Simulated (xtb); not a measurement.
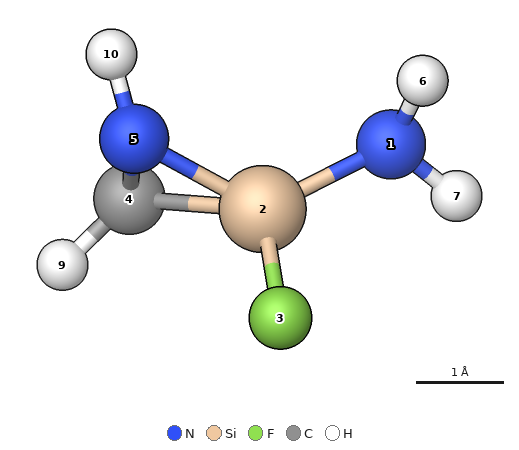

**Figure 1.** The starting structure (ball-and-stick view, seen at a tilt; atoms are numbered from 1 in the order of the input). Bond lengths as drawn: C–H 1.08 Å, C–N 1.51 Å, C–Si 1.85 Å, F–Si 1.61 Å, H–N 1.01 Å and N–Si 1.71 Å.

Run report: CH₅FN₂Si, geometry relaxation (part 1 of 2)

CH₅FN₂Si, computed with GFN2-xTB (xtb 6.7.1 later snapshot).

The geometry comes from this level: GFN2-xTB.

Log:
```
* xtb version 6.7.1
   ID    Z sym.   atoms
    1    7 N      1, 5
    2   14 Si     2
    3    9 F      3
    4    6 C      4
    5    1 H      6-10

           -------------------------------------------------
          |                Calculation Setup                |
           -------------------------------------------------

          program call               : xtb struc.xyz -o --gfn 2 -u 0 -P 1
          coordinate file            : struc.xyz
          omp threads                :                     1

           -------------------------------------------------
          |                 G F N 2 - x T B                 |
           -------------------------------------------------

      * Hamiltonian:
        H0-scaling (s, p, d)           1.850000    2.230000    2.230000
        zeta-weighting                 0.500000
      * Dispersion:
        s8                             2.700000
        a1                             0.520000
        a2                             5.000000
        s9                             5.000000
      * Repulsion:
        kExp                           1.500000    1.000000
        rExp                           1.000000
      * Coulomb:
        alpha                          2.000000
        third order                    shell-resolved
        anisotropic                    true
        a3                             3.000000
        a5                             4.000000
        cn-shift                       1.200000
        cn-exp                         4.000000
        max-rad                        5.000000

          ...................................................
          :                      SETUP                      :
          :.................................................:
          :  # basis functions                  31          :
          :  # atomic orbitals                  30          :
          :  # shells                           16          :
          :  # electrons                        30          :
          :  max. iterations                   250          :
          :  Hamiltonian                  GFN2-xTB          :
          :  restarted?                      false          :
          :  GBSA solvation                  false          :
          :  PC potential                    false          :
          :  electronic temp.          300.0000000     K    :
          :  accuracy                    1.0000000          :
          :  -> integral cutoff          0.2500000E+02      :
          :  -> integral neglect         0.1000000E-07      :
          :  -> SCF convergence          0.1000000E-05 Eh   :
          :  -> wf. convergence          0.1000000E-03 e    :
          :  Broyden damping             0.4000000          :
          :  net charge                          0          :
          :  unpaired electrons                  0          :
          ...................................................

 iter      E             dE          RMSdq      gap      omega  full diag
   1    -17.1272588 -0.171273E+02  0.562E+00    5.61       0.0  T
   2    -17.1648058 -0.375470E-01  0.280E+00    4.79       1.0  T
   3    -17.1639529  0.852897E-03  0.183E+00    5.24       1.0  T
   4    -17.1740993 -0.101465E-01  0.671E-01    4.80       1.0  T
   5    -17.1761104 -0.201106E-02  0.413E-01    4.94       1.0  T
   6    -17.1762236 -0.113162E-03  0.155E-01    4.90       1.0  T
   7    -17.1762413 -0.177776E-04  0.641E-02    4.91       1.0  T
   8    -17.1762415 -0.115619E-06  0.145E-02    4.91       2.2  T
   9    -17.1762422 -0.693293E-06  0.487E-03    4.91       6.5  T
  10    -17.1762422 -0.411243E-08  0.138E-03    4.91      22.9  T
  11    -17.1762422 -0.109640E-08  0.726E-04    4.91      43.6  T
  12    -17.1762422 -0.128033E-09  0.216E-04    4.91     146.1  T

   *** convergence criteria satisfied after 12 iterations ***

         #    Occupation            Energy/Eh            Energy/eV
      -------------------------------------------------------------
         1        2.0000           -0.8464009             -23.0317
       ...           ...                  ...                  ...
         9        2.0000           -0.5040298             -13.7153
        10        2.0000           -0.4977397             -13.5442
        11        2.0000           -0.4758960             -12.9498
        12        2.0000           -0.4466864             -12.1550
        13        2.0000           -0.4137074             -11.2576
        14        2.0000           -0.3907919             -10.6340
        15        2.0000           -0.3538479              -9.6287 (HOMO)
        16                         -0.1735616              -4.7229 (LUMO)
        17                         -0.1417175              -3.8563
        18                         -0.0957484              -2.6054
        19                         -0.0491134              -1.3364
        20                         -0.0023647              -0.0643
       ...                                ...                  ...
        30                          0.9729455              26.4752
      -------------------------------------------------------------
                  HL-Gap            0.1802863 Eh            4.9058 eV
             Fermi-level           -0.2637047 Eh           -7.1758 eV

 SCC (total)                   0 d,  0 h,  0 min,  0.005 sec
 SCC setup                      ...        0 min,  0.000 sec (  1.448%)
 Dispersion                     ...        0 min,  0.000 sec (  0.925%)
 classical contributions        ...        0 min,  0.000 sec (  0.173%)
 integral evaluation            ...        0 min,  0.001 sec ( 12.930%)
 iterations                     ...        0 min,  0.003 sec ( 58.217%)
 molecular gradient             ...        0 min,  0.001 sec ( 24.700%)
 printout                       ...        0 min,  0.000 sec (  1.339%)

         :::::::::::::::::::::::::::::::::::::::::::::::::::::
         ::                     SUMMARY                     ::
         :::::::::::::::::::::::::::::::::::::::::::::::::::::
         :: total energy             -17.012293810141 Eh    ::
         :: gradient norm              0.000362185466 Eh/a0 ::
         :: HOMO-LUMO gap              4.905840474430 eV    ::
         ::.................................................::
         :: SCC energy               -17.176237112968 Eh    ::
         :: -> isotropic ES            0.048790975848 Eh    ::
         :: -> anisotropic ES          0.003832582558 Eh    ::
         :: -> anisotropic XC          0.006742378917 Eh    ::
         :: -> dispersion             -0.005360763141 Eh    ::
         :: repulsion energy           0.163943302827 Eh    ::
         :: add. restraining           0.000000000000 Eh    ::
         :: total charge              -0.000000000000 e     ::
         :::::::::::::::::::::::::::::::::::::::::::::::::::::

      -----------------------------------------------------------
     |                   =====================                   |
     |                        A N C O P T                        |
     |                   =====================                   |
     |               Approximate Normal Coordinate               |
     |                Rational Function Optimizer                |
      -----------------------------------------------------------

          ...................................................
          :                      SETUP                      :
          :.................................................:
          :   optimization level            normal          :
          :   max. optcycles                   200          :
          :   ANC micro-cycles                  20          :
          :   degrees of freedom                24          :
          :.................................................:
          :   RF solver                   davidson          :
          :   write xtbopt.log                true          :
          :   linear?                        false          :
          :   energy convergence         0.5000000E-05 Eh   :
          :   grad. convergence          0.1000000E-02 Eh/α :
          :   maximum RF displ.          1.0000000          :
          :   Hlow (freq-cutoff)         0.1000000E-01      :
          :   Hmax (freq-cutoff)         5.0000000          :
          :   S6 in model hess.         20.0000000          :
          ...................................................

generating ANC from exact Hessian ...
Using Lindh-Hessian (1995)
 Shifting diagonal of input Hessian by    0.0000000000000000
 Lowest  eigenvalues of input Hessian
    0.000000    0.000000    0.000000    0.000000    0.000000    0.000000
    0.014147    0.022310    0.026457    0.039935    0.044381    0.061858
    0.072281    0.099714    0.118261    0.142642    0.207833    0.243249
 Highest eigenvalues
    1.175686    1.246823    1.381900    1.395102    1.857707    1.991619

........................................................................
.............................. CYCLE    1 ..............................
........................................................................

 iter      E             dE          RMSdq      gap      omega  full diag
   1    -17.1762422 -0.171762E+02  0.925E-05    4.91       0.0  T
   2    -17.1762422 -0.193623E-10  0.529E-05    4.91     598.2  T
   3    -17.1762422 -0.389093E-10  0.230E-05    4.91    1374.8  T
     SCC iter.                  ...        0 min,  0.001 sec
     gradient                   ...        0 min,  0.001 sec
 * total energy  :   -17.0122938 Eh     change       -0.2174687E-09 Eh
   gradient norm :     0.0003626 Eh/α   predicted     0.0000000E+00 (-100.00%)
   displ. norm   :     0.0109967 α      lambda       -0.1495987E-05
   maximum displ.:     0.0095371 α      in ANC's #2, #3, #4, ...

   *** GEOMETRY OPTIMIZATION CONVERGED AFTER 1 ITERATIONS ***

------------------------------------------------------------------------
 total energy gain   :        -0.0000000 Eh       -0.0000 kcal/mol
 total RMSD          :         0.0000000 a0        0.0000 Å
 total power (kW/mol):        -0.0000006 (step)   -0.0001 (real)
------------------------------------------------------------------------

 ANCopt (total)                0 d,  0 h,  0 min,  0.004 sec
 optimizer setup                ...        0 min,  0.000 sec (  1.841%)
 model hessian                  ...        0 min,  0.000 sec ( 11.233%)
 ANC generation                 ...        0 min,  0.000 sec (  4.105%)
 coordinate transformation      ...        0 min,  0.000 sec (  0.251%)
 single point calculation       ...        0 min,  0.003 sec ( 72.225%)
 optimization log               ...        0 min,  0.000 sec (  2.015%)
 hessian update                 ...        0 min,  0.000 sec (  0.057%)
 rational function              ...        0 min,  0.000 sec (  2.865%)

================
 final structure:
================
10
 xtb: 6.7.1
N           -1.52564000000000        0.73769000000000        0.59878000000000
Si           0.05332000000000        0.58921000000000       -0.04757000000000
F            0.71981000000000        2.01368000000000       -0.40443000000000
C            0.64423000000000       -0.94959000000000       -0.89216000000000
N            1.23030000000000       -0.55156000000000        0.43675000000000
H           -1.62419000000000        0.85520000000000        1.59435000000000
H           -2.17919000000000        1.33505000000000        0.11788000000000
H            0.01882000000000       -1.83261000000000       -0.90023000000000
H            1.38871000000000       -0.96352000000000       -1.67823000000000
H            1.27382000000000       -1.23355000000000        1.17487000000000

 Bond Distances (Angstroems)
 ---------------------------
N1-Si2=1.7126        N1-H6=1.0073         N1-H7=1.0076         Si2-N1=1.7126        Si2-F3=1.6127        Si2-C4=1.8521
Si2-N5=1.7092        F3-Si2=1.6127        C4-Si2=1.8521        C4-N5=1.5060         C4-H8=1.0821         C4-H9=1.0828
N5-Si2=1.7092        N5-C4=1.5060         N5-H10=1.0059        H6-N1=1.0073         H7-N1=1.0076         H8-C4=1.0821
H9-C4=1.0828         H10-N5=1.0059
 C  H  Rav=1.0824 sigma=0.0003  Rmin=1.0821  Rmax=1.0828     2
 N  H  Rav=1.0069 sigma=0.0007  Rmin=1.0059  Rmax=1.0076     3
 N  C  Rav=1.5060 sigma=0.0000  Rmin=1.5060  Rmax=1.5060     1
 Si C  Rav=1.8521 sigma=0.0000  Rmin=1.8521  Rmax=1.8521     1
 Si N  Rav=1.7109 sigma=0.0017  Rmin=1.7092  Rmax=1.7126     2
 Si F  Rav=1.6127 sigma=0.0000  Rmin=1.6127  Rmax=1.6127     1

 selected bond angles (degree)
 --------------------
H6-N1-Si2=118.25               H7-N1-Si2=117.99               H7-N1-H6=109.82                F3-Si2-N1=112.83
C4-Si2-N1=122.57               C4-Si2-F3=120.07               N5-Si2-N1=125.86               N5-Si2-F3=111.57
N5-Si2-C4= 49.83               N5-C4-Si2= 60.14               H8-C4-Si2=119.80               H8-C4-N5=116.56
H9-C4-Si2=124.13               H9-C4-N5=112.11                H9-C4-H8=112.43                C4-N5-Si2= 70.02
H10-N5-Si2=133.65              H10-N5-C4=119.02

 selected dihedral angles (degree)
```

Run time: the xtb run behind this (10 atoms in its input) took 0.03 s on one thread of Arm Neoverse V1. Launch command: `xtb struc.xyz -o --gfn 2 -u 0 -P 1 | tee struc.out`. The host was shared with other jobs, which can slow a run.
